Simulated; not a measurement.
**CH3AlS: composite energy at a relaxed geometry, by script**

The task is a composite energy at a relaxed geometry, for CH3AlS. SMILES: [AlH2][CH]=S.

All numbers are computed with the Python package of the program. The levels of theory stand in the script.

### 1 The system

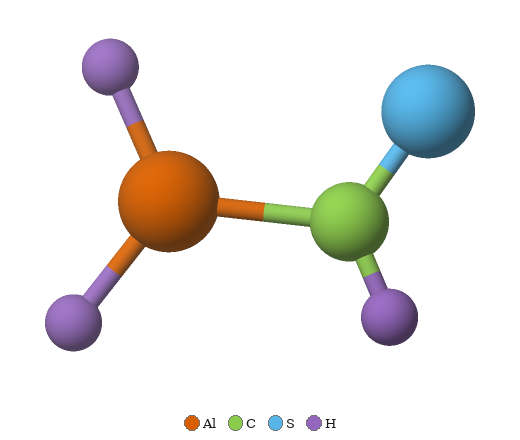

The starting structure, viewed from a chosen angle; aluminium orange, carbon green, sulfur blue, hydrogen purple.

ch3als.xyz, read by the script:

```xyz
6

Al   -0.56250   -0.00310   -0.69590
C     0.73750   -0.02230    0.71810
S     0.35780   -0.51250    2.00350
H    -2.02520   -0.44900   -0.42190
H    -0.21720    0.58610   -2.17180
H     1.75170    0.33680    0.52170
```

### 2 The script

Contents of ch3als_composite.py:

```python
"""Relax CH3AlS cheaply, then refine its energy."""

import itertools
import warnings

import dft as az
from ase.data import atomic_numbers, covalent_radii
import numpy as np


def main() -> None:
    warnings.simplefilter("ignore", az.DeckWarning)

    molecule = az.Crystal.molecule_from_extxyz("ch3als.xyz")

    setup = molecule.calculation()
    setup = setup.basis(gaussian="def2-SVP").functional("r2scan")
    symbols = [site.symbol for site in molecule.cartesian_sites]
    start = np.array([site.position_ang for site in molecule.cartesian_sites], dtype=float)
    rep = setup.relax(force_tolerance=0.01, max_steps=100).run(threads=1, pin="off").report
    end = np.array(rep["positions_ang"])
    # pairs closer than 1.2 times the sum of covalent radii, before or after
    radius = [covalent_radii[atomic_numbers[s]] for s in symbols]
    span = lambda where, i, j: np.linalg.norm(where[i] - where[j])
    bonded = [(i, j) for i, j in itertools.combinations(range(len(symbols)), 2) if min(span(start, i, j), span(end, i, j)) < 1.2 * (radius[i] + radius[j])]
    print("pair        before    after (A)")
    for i, j in bonded:
        print(f"{symbols[i]}{i}-{symbols[j]}{j}".ljust(10), f"{span(start, i, j):8.4f} {span(end, i, j):8.4f}")
    for first, second in list(itertools.combinations(bonded, 2)):
        shared = set(first) & set(second)
        if shared and symbols[(j := shared.pop())] != "H":
            i, k = sorted((set(first) | set(second)) - {j})
            u, v = end[i] - end[j], end[k] - end[j]
            angle = np.degrees(np.arccos(np.clip(u @ v / np.linalg.norm(u) / np.linalg.norm(v), -1, 1)))
            print(f"final angle {symbols[i]}{i}-{symbols[j]}{j}-{symbols[k]}{k}: {angle:.2f} deg")

    minimum = az.Crystal.molecule()
    for symbol, place in zip(symbols, end):
        minimum = minimum.atom(symbol, place.tolist())
    at_minimum = minimum.calculation()
    # MP2 carried to the larger basis, plus the small-basis difference CCSD(T) - MP2
    level = lambda method, basis: at_minimum.basis(gaussian=basis).correlation(method).run(threads=1, pin="off").report
    small, large, cluster = level("mp2", "cc-pVDZ"), level("mp2", "cc-pVTZ"), level("ccsd_t", "cc-pVDZ")
    corr = lambda each: (each["free_energy_ev"] - each["reference_energy_ev"]) / 27.211386246
    mp2_limit = (27 * corr(large) - 8 * corr(small)) / 19
    pieces = {"HF / cc-pVTZ": large["reference_energy_ev"] / 27.211386246, "MP2 correlation, DZ-TZ limit": mp2_limit, "CCSD(T) - MP2 / cc-pVDZ": corr(cluster) - corr(small)}
    for name, value in pieces.items():
        print(f"{name:32s} {value:14.6f} Ha")
    print(f"{'sum':32s} {sum(pieces.values()):14.6f} Ha")
    print("T1 diagnostic", round(cluster["correlation"]["coupled_cluster"]["t1_diagnostic"], 4))


if __name__ == "__main__":
    main()
```

### 3 What the engine is handed

The engine receives this input (first run):

```yaml
crystal:
  periodic: [false, false, false]
  atoms:
    - { symbol: Al, position_ang: [-0.5625, -0.0031, -0.6959] }
    - { symbol: C, position_ang: [0.7375, -0.0223, 0.7181] }
    - { symbol: S, position_ang: [0.3578, -0.5125, 2.0035] }
    - { symbol: H, position_ang: [-2.0252, -0.449, -0.4219] }
    - { symbol: H, position_ang: [-0.2172, 0.5861, -2.1718] }
    - { symbol: H, position_ang: [1.7517, 0.3368, 0.5217] }
basis:
  gaussian:
    orbitals: def2-SVP
hamiltonian:
  xc: r2scan
relax:
  f_tol: 0.01
  max_steps: 100
```

### 4 Launch

Command:

```console
$ python ch3als_composite.py
```

The log of the run:

```text
pair        before    after (A)
Al0-C1       1.9209   1.9656
Al0-S2       2.8971   2.4408
Al0-H3       1.5535   1.5843
Al0-H4       1.6262   1.5843
C1-S2        1.4271   1.6528
C1-H5        1.0937   1.1012
final angle C1-Al0-S2: 42.37 deg
final angle C1-Al0-H3: 116.96 deg
final angle C1-Al0-H4: 116.90 deg
final angle Al0-C1-S2: 84.37 deg
final angle Al0-C1-H5: 155.90 deg
final angle S2-Al0-H3: 112.57 deg
final angle S2-Al0-H4: 112.53 deg
final angle Al0-S2-C1: 53.26 deg
final angle H3-Al0-H4: 125.40 deg
final angle S2-C1-H5: 119.73 deg
HF / cc-pVTZ                        -679.064187 Ha
MP2 correlation, DZ-TZ limit          -0.445252 Ha
CCSD(T) - MP2 / cc-pVDZ               -0.052132 Ha
sum                                 -679.561571 Ha
T1 diagnostic 0.022
```

It took 66 s on 1 thread of Arm Neoverse V1, shared host; peak memory 0.3 GiB.

### 5 How the relaxation of run 0 went

The steps of the relaxation:

| step | E - E(step 1) (eV) | largest force component (eV/Å) |
| --- | --- | --- |
| 1 | 0.0000 | 13.2036 |
| 2 | -1.0303 | 5.0644 |
| 3 | -1.1460 | 1.8425 |
| 4 | -1.3226 | 0.5236 |
| 5 | -1.3314 | 0.0328 |
| 6 | -1.3374 | 0.0923 |
| 7 | -1.3410 | 0.1222 |
| 8 | -1.3434 | 0.5871 |
| 9 | -1.3578 | 0.6949 |
| 10 | -1.4165 | 0.6927 |
| 11 | -1.4944 | 0.8553 |
| 12 | -1.5925 | 1.0993 |
| 13 | -1.7277 | 0.5745 |
| 14 | -1.7597 | 0.1584 |
| 15 | -1.7599 | 0.1234 |
| 16 | -1.7601 | 0.0657 |
| 17 | -1.7613 | 0.0283 |
| 18 | -1.7613 | 0.0029 |

Step 1 is the start.

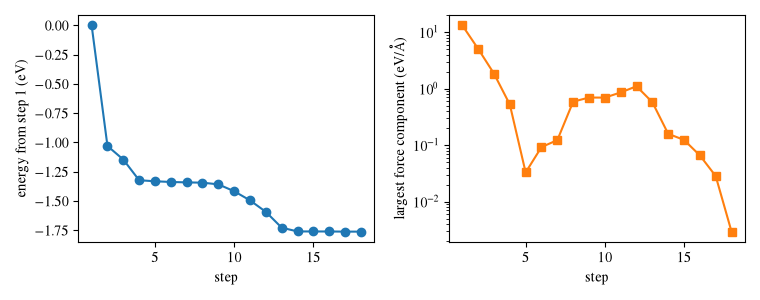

Energy and largest force along the relaxation.

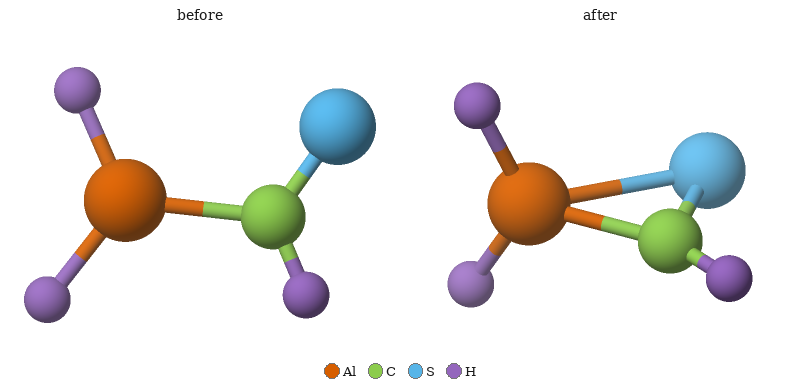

Before and after, at one scale.

Before: Bond lengths: Al1–C2 1.921 Å, C2–S3 1.427 Å, Al1–H4 1.554 Å, Al1–H5 1.626 Å, C2–H6 1.094 Å. Angles: Al1–C2–S3 119.1°, Al1–C2–H6 119.5°, S3–C2–H6 121.4°, C2–Al1–H4 120.3°, C2–Al1–H5 121.9°, H4–Al1–H5 117.6°.

After: Bond lengths: Al1–C2 1.966 Å, Al1–S3 2.441 Å, C2–S3 1.653 Å, Al1–H4 1.584 Å, Al1–H5 1.584 Å, C2–H6 1.101 Å. Angles: Al1–C2–S3 84.4°, Al1–C2–H6 155.9°, S3–C2–H6 119.7°, C2–Al1–S3 42.4°, C2–Al1–H4 117.0°, C2–Al1–H5 116.9°, S3–Al1–H4 112.6°, S3–Al1–H5 112.5°, H4–Al1–H5 125.4°, Al1–S3–C2 53.3°.

Run 0 is this relaxation; the runs after it count from 1.

### 6 What each run gave

From the records of these 3 runs:

| run | basis | method | energy (eV) | iterations in all | CPU time (s) |
| --- | --- | --- | --- | --- | --- |
| 1 | cc-pVDZ | mp2 | -18486.1225 | 15 | 0.68 |
| 2 | cc-pVTZ | mp2 | -18489.4572 | 19 | 2.3 |
| 3 | cc-pVDZ | ccsd_t | -18487.5410 | 21 | 1.5 |

### 7 Summary of results

| quantity | value |
| --- | --- |
| T1 diagnostic | 0.022 |
| composite energy | -679.561571 Ha |
| runs compared | 3 |

In words: All 3 runs converged, in 15 to 21 cycles. A T1 diagnostic under about 0.02 supports a single-reference treatment; this one lies above (open shells tolerate somewhat more). Run 0: The relaxation took 17 moves; the largest shift is 1.174 Å, of atom 3 (S). So large a move can change the bonding: the results belong to the relaxed structure. Reading the output:
- The settings weren't tested for convergence.
- The sum leaves out core correlation, relativity, the Hartree-Fock basis error and zero-point energy; a DZ-TZ extrapolation is rough.
- Inner cores stay frozen, so this is valence correlation.
